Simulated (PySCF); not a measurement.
# C3H6F2OSi: what the fields show

```yaml
atoms:
  - { symbol: C, position_ang: [-1.7361, -0.3104, -0.0488] }
  - { symbol: C, position_ang: [-0.3189, 0.1560, -0.1739] }
  - { symbol: Si, position_ang: [1.0425, -0.8686, 0.6616] }
  - { symbol: O, position_ang: [2.3998, -0.0271, 0.9007] }
  - { symbol: C, position_ang: [-0.0440, 1.2417, -0.8640] }
  - { symbol: F, position_ang: [-0.9160, 2.0342, -1.4974] }
  - { symbol: F, position_ang: [1.1873, 1.7441, -1.0520] }
  - { symbol: H, position_ang: [-2.0196, -0.3358, 1.0015] }
  - { symbol: H, position_ang: [-1.8230, -1.3228, -0.4392] }
  - { symbol: H, position_ang: [-2.4251, 0.3377, -0.5851] }
  - { symbol: H, position_ang: [0.6215, -1.2024, 2.0146] }
  - { symbol: H, position_ang: [1.2703, -2.0328, -0.1985] }
  - { symbol: H, position_ang: [2.7568, 0.5868, 0.2629] }
```

Geometry: GFN2-xTB.

Level of theory: PySCF, PBE0/pcSseg-1, SCF density, gas phase, non-relativistic.

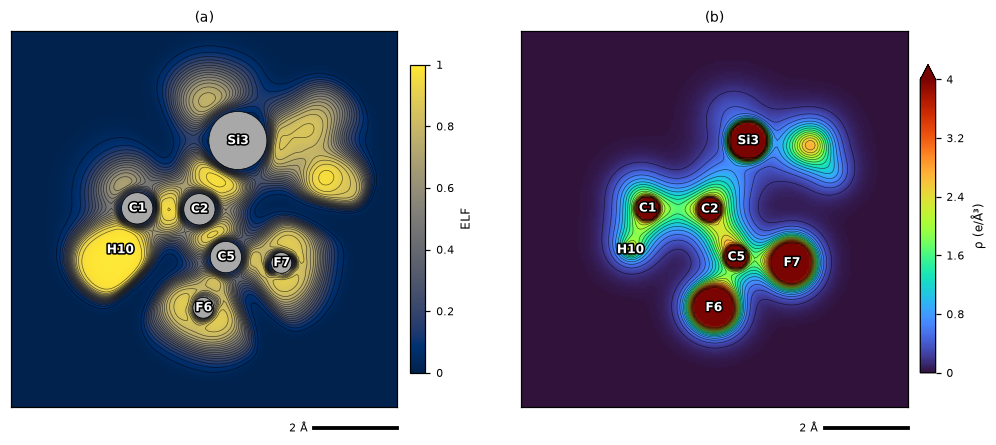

Figure 1. (a) ELF; (b) electron density on the plane of atoms F6, C5 and F7. Grey discs cover the atomic cores in the ELF map.

Question: Interpret the plot.

Answer:
- The plane passes through C, Si, F and H nuclei.
- C–C (1.32 Å): ρ at the midpoint is about 2.3 e/Å³; the ELF peaks at about 0.90 between the atoms (a multiple bond).
- C–F (1.34 Å): the density is about 2.3 e/Å³ at the midpoint; the ELF peaks at about 0.85 between the atoms (a polar covalent bond).
- C–Si (1.90 Å): the density is about 0.91 e/Å³ at the midpoint; the ELF peaks at about 0.95 between the atoms, as expected for a covalent bond.
- C–C (1.50 Å): ρ is about 1.7 e/Å³ halfway; the ELF peaks at about 0.95 between the atoms; localised, covalent bonding.
- C–H (1.09 Å): ρ at the midpoint is about 2 e/Å³; the ELF climbs to about 1 towards the hydrogen, as it does in any bond to H (a covalent bond by its length).
- The ELF also peaks beside F6, F7 and O4, away from the bonds: lone-pair regions.

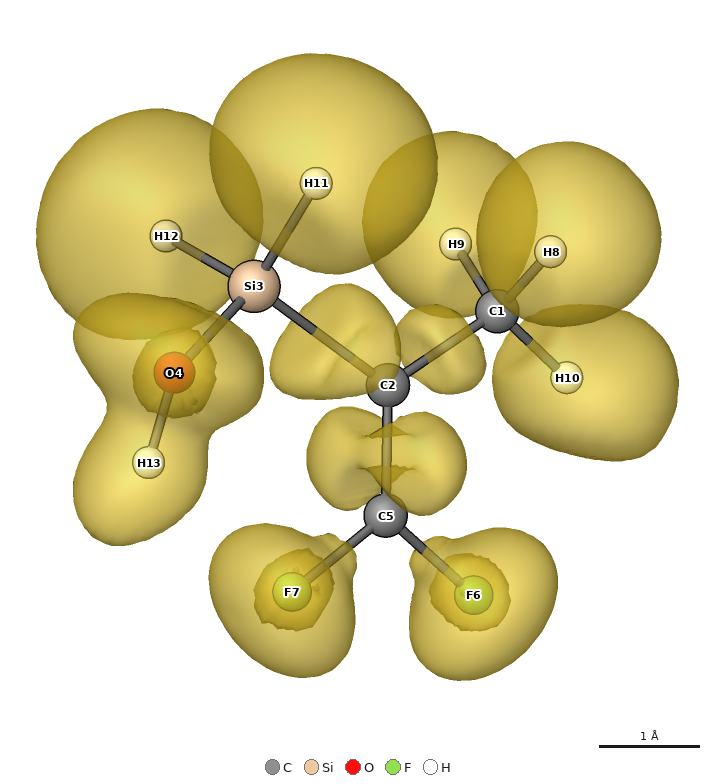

Figure 2. Isosurface of the electron localisation function at 0.75 (yellow), seen at a tilt. Core shells and regions of very low density are left out.

Question: Where are the electrons localised?

Answer: At this value the surface marks out two regions between bonded C–C atoms (shared pairs), one region between bonded C–Si atoms (shared pairs), five regions around hydrogen nuclei, two regions on F in which the atom's valence shell and bonds are merged and one joined region spread over several atoms (H, O), in which their bonds and any lone pairs are merged.

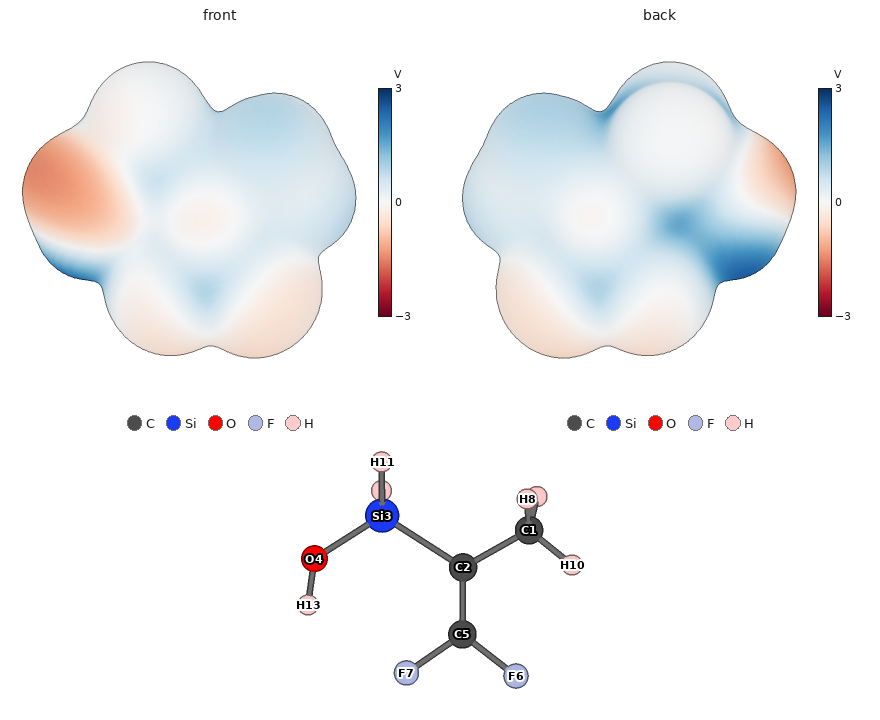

Figure 3. The molecular electrostatic potential painted on the density surface at 0.002 e/bohr³, seen from the front and from behind; the colour scale runs from red (negative) to blue (positive). The bare structure is drawn below in the same view.

Question: Which sites attract a positive test charge, and which a negative one?

Answer: A positive charge is drawn to the negative regions and a negative charge to the positive ones. The most negative region (about −1.4 V) lies over O4, the most positive (about +2.3 V) over H13. O4 is a likely acceptor of a hydrogen bond.

Question: What dipole moment does the calculation give?

Answer: Its dipole moment is 1.12 D.

Timing: the PBE0/pcSseg-1 NMR shielding run behind this (13 atoms in its input) took 38 s of wall time on one thread of Arm Neoverse N1, with a peak memory of 0.72 GiB. The host was shared with other jobs.
